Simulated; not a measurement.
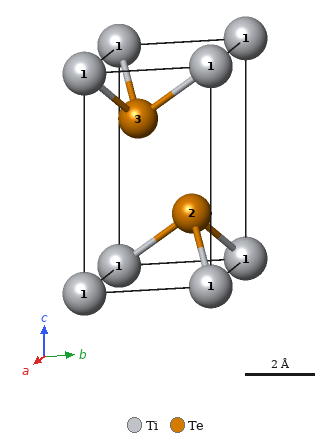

Fig. 1: The structure as given in the input (ball-and-stick view of the cell of the calculation, seen slightly off an axis; atoms are numbered from 1 in the order of the input). An atom can appear more than once, as a periodic image. Near neighbours in the periodic cell (some may lie outside the picture): Ti has 6 Te at 2.77 Å; Te has 3 Ti at 2.77 Å.

**Single-point calculation of TiTe₂**

The run: single-point calculation of TiTe₂ (3 atoms in the cell). Method and program: DFT, PBE, plane waves, PAW, no spin polarisation.

The structure was built on a prototype by a generator. The geometry comes from this level: r2scan-rvv10. It belongs to a series of runs on one base structure; here: scf.mixing.beta = 1.0. Figures and captions count atoms from 1; the log counts them from 0 in places.

## Input file
```yaml
crystal:
  lattice:
    - [3.7908320878, 0.0, 0.0]
    - [-1.8954160439, 3.2829568895, 0.0]
    - [0.0, 0.0, 6.55416263]
  atoms:
    - { symbol: Ti, position: [0.0, 0.0, 0.0] }
    - { symbol: Te, position: [0.3333333333, 0.6666666667, 0.2578174199] }
    - { symbol: Te, position: [0.6666666667, 0.3333333333, 0.7421825801] }
kpoints:
  mp_grid: { grid: [6, 6, 4] }
hamiltonian:
  xc: pbe
scf:
  occupations: { method: fermi_dirac, width: 0.02 }
  n_extra_bands: 4
  mixing: { beta: 1.0 }
  max_iter: 75
output:
  forces: true
  stress: true
  eigenvalues: true
```

Machine: 4 threads of Arm Neoverse V1, 112 GiB of memory available, shared host.

Command:
```bash
dft run input.yaml --threads 4 --pin off --max-ram 3686MiB --backend cpu --events-out ev --progress --plain --runs-dir out
```

## What the program printed
```
scf.n_extra_bands = 4 over 22 filled bands (N_el = 44.0): the run solves 26 bands
Engine: dft, aarch64-unknown-linux-gnu
Pseudopotentials: kind: paw
Pseudopotential: Ti, paw, valence charge 12, recommended cutoff 420 eV (normal), Ti.paw
Pseudopotential: Te, paw, valence charge 16, recommended cutoff 420 eV (normal), Te.paw
Functional definition: PBE
  parameter kappa = 0.804
  parameter beta = 0.06672455060314922
  exchange = pbe_x(kappa = kappa, mu = beta*pi^2/3)
  correlation = pbe_c(beta = beta)
Crystal: 3 atoms, lattice volume = 81.567 Å³
Basis set: ecut = 420 eV, 1605 PW (Γ), exchange–correlation on 54×54×90 points (8 copies of the dense FFT grid, shifted against one another)
Bands: 26, of which v1, the nominal top of the filled ones, is band 22 counted from 1 (21 counted from 0)
Symmetry: 12 space group operations
Space group: P-3m1 (ITA 164), of the structure as read, at distance tolerance 4.3e-5 Å
k-points: 24 of 144
Non-local potential: Ti, projectors of the file, l = 0: 3, l = 1: 2, l = 2: 3, l = 3: 1
Non-local potential: Te, projectors of the file, l = 0: 2, l = 1: 2, l = 2: 2, l = 3: 2
PAW form: soft (Blöchl's): semilocal exchange-correlation on the pseudo side does not see the compensation charge
PAW one-centre angular grid: Ti, 590 points (default); XC on 64 Gauss nodes
PAW one-centre angular grid: Te, 590 points (default); XC on 64 Gauss nodes
Initial density: superposition of atomic densities (neutral atoms: chi_scale 0, normalization atom), corrected by the library's trained network
Initial wavefunctions: pseudopotential atomic-orbital guess
Functional: x = pbe(κ = 0.804, μ = 0.2195149727645171), c = pbe(β = 0.06672455060314922)
SCF iter   1: F=—  HF=-16461.676523 eV  |F-HF|=—  |Δ(HF+E_count)|=         —  Δρ=2.81e-3  dr2=7.81e-3  ethr=1.77e-3  ⟨swp⟩=6.4  Hψ=2859  notcnv=0
preconditioner: auto → LDOS  [insulator: Δε(μ)=0.070 eV  Ē_g=5.967 eV  σ=0.020 eV  W_gap=0.70  n_scr=22 (ndim 8)  ℏωp=16.4 eV  f_vac=0.018  D(μ)=1.35/eV (n_scr^D=2)  ε∞_Penn≈8.6  β=1 kept]
SCF iter   2: F=—  HF=-16461.676882 eV  |F-HF|=—  |Δ(HF+E_count)|=   3.59e-4  Δρ=2.91e-3  dr2=1.15e-2  ethr=1.77e-5  ⟨swp⟩=2.9  Hψ=1476  notcnv=0
SCF iter   3: F=—  HF=-16461.675274 eV  |F-HF|=—  |Δ(HF+E_count)|=   1.61e-3  Δρ=8.72e-4  dr2=1.10e-3  ethr=1.77e-5  ⟨swp⟩=3.1  Hψ=1228  notcnv=0
SCF iter   4: F=—  HF=-16461.675148 eV  |F-HF|=—  |Δ(HF+E_count)|=   1.26e-4  Δρ=1.53e-4  dr2=2.88e-5  ethr=2.51e-6  ⟨swp⟩=2.0  Hψ=668  notcnv=0
SCF iter   5: F=—  HF=-16461.675169 eV  |F-HF|=—  |Δ(HF+E_count)|=   2.12e-5  Δρ=2.69e-5  dr2=1.39e-6  ethr=6.56e-8  ⟨swp⟩=2.0  Hψ=1123  notcnv=0
SCF iter   6: F=—  HF=-16461.675169 eV  |F-HF|=—  |Δ(HF+E_count)|=   4.94e-8  Δρ=9.37e-6  dr2=1.05e-7  ethr=3.16e-9  ⟨swp⟩=3.0  Hψ=1164  notcnv=0
SCF iter   7: F=-16461.675169 eV  HF=-16461.675169 eV  |F-HF|=1.81e-9  |Δ(HF+E_count)|=   1.72e-8  Δρ=2.54e-6  dr2=3.19e-9  ethr=2.27e-10  ⟨swp⟩=5.4  Hψ=2180  notcnv=0
SCF 1 converged in 7 iterations: F = -16461.675169 eV  dr2 = 3.19e-9
  greatest PAW one-centre occupation: 0.999 electrons in one spin orbital (limit 2), on the Ti atom at site 0 (counted from 0), in its partial waves of l = 0
SCF converged after 7 iterations
Free energy (F): -16461.675169 eV
Harris-Foulkes:  -16461.675169 eV  (|F-HF|=1.81e-9)
Internal energy: -16461.673291 eV  (E = F + TS)
E sigma→0 (E₀):  -16461.674230 eV
Entropy (-TS):   -0.001878 eV (-0.626 meV/atom)
Fermi energy:    10.027486 eV
--- Per-component energies (eV) ---
  E_band       = -678.961069
  E_kinetic    = 633.097329
  E_local      = -3531.534212  (includes V_loc(G=0)·N_el)
  E_nonlocal   = -611.948804
  E_hartree    = 2046.762226
  E_xc         = -346.447013
  E_vxc        = -330.811921  (∫ρ·V_xc dr)
  E_paw        = -10372.640762  (= ΣΔE_a)
  E_vpaw       = -931.287284  (= ΣTr[D̂ρ^β])
  E_aug_tail   = -0.000249  (compensation charges beyond the density's cutoff)
  E_ewald      = -4278.961807
  E_smearing   = -0.001878  (= −TS)
  E_closure    = -0.000000  (closes the sum)
  Σ components = -16461.675169   (vs F -16461.675169, Δ=0.00e0)
--- Forces (eV/Å), atoms counted from 1 ---
  atom   1  Ti    -0.00000000     0.00000000     0.00000000
  atom   2  Te     0.00000000    -0.00000000     0.11691203
  atom   3  Te     0.00000000     0.00000000    -0.11691203
  max |Σ_I F_I| component: 2.31e-18 eV/Å
--- Stress (GPa, compression-positive) ---
        0.607591      -0.000000      -0.000000
       -0.000000       0.607591      -0.000000
        0.000000      -0.000000       1.267591
  P = ⅓ Tr σ = 0.8276 GPa (8.276 kbar)
--- Band table (eV; the first three rows and the last of 24) ---
  k-point 0: bands = ["-47.4369", "-26.4807", "-26.4807", "-26.4756", "-26.4756", "-26.4593", "-26.4593", "-26.4576", "-26.4576", "-26.4527", "-26.4508", "-23.6872", "-23.6872", "-23.6632", "-2.3245", "-0.8800", "4.8954", "8.2980", "8.2980", "10.4101", "10.4117", "10.4117", "10.4957", "11.0365", "11.0365", "13.1355"]
  k-point 1: bands = ["-47.4369", "-26.4816", "-26.4816", "-26.4748", "-26.4748", "-26.4591", "-26.4591", "-26.4577", "-26.4577", "-26.4525", "-26.4511", "-23.6872", "-23.6872", "-23.6632", "-2.1765", "-1.1469", "5.4993", "8.3275", "8.3275", "9.0025", "10.4067", "10.4067", "10.8967", "10.8967", "10.9573", "13.3257"]
  k-point 2: bands = ["-47.4369", "-26.4824", "-26.4824", "-26.4742", "-26.4742", "-26.4587", "-26.4587", "-26.4579", "-26.4579", "-26.4518", "-26.4517", "-23.6872", "-23.6872", "-23.6632", "-1.8911", "-1.5407", "6.6586", "7.4993", "8.3585", "8.3585", "10.4024", "10.4024", "10.7688", "10.7688", "11.0401", "13.5093"]
  k-point 23: bands = ["-47.4341", "-26.4818", "-26.4751", "-26.4751", "-26.4707", "-26.4598", "-26.4598", "-26.4582", "-26.4576", "-26.4463", "-26.4463", "-23.7185", "-23.7185", "-23.6420", "-0.3359", "-0.3359", "6.0160", "6.0160", "6.3105", "6.9010", "8.3048", "8.3048", "10.9748", "11.0406", "11.0406", "12.9701"]
```

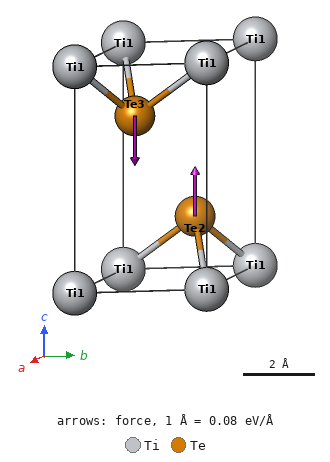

Fig. 2: Forces on the atoms as pink arrows (ball-and-stick view of the cell of the calculation, seen slightly off an axis; atoms are numbered from 1 in the order of the input). The largest act on Te2, Te3 (0.12 eV/Å). The geometry is not a stationary point of this energy.

## Results in brief

```csv
quantity,value
outcome,converged
space group (tolerance 0.01 Å),P-3m1 (164)
electrons treated,44
free energy,−16461.6752 eV
Fermi energy,10.027 eV
band gap,none (metallic)
pressure,0.83 GPa
largest force (length of the vector),0.117 eV/Å
wall time,1.7 s (CPU time 4.9 s)
peak memory,0.35 GiB
```

## Remarks

Settings chosen away from the usual ones: scf.mixing.beta = 1.0.
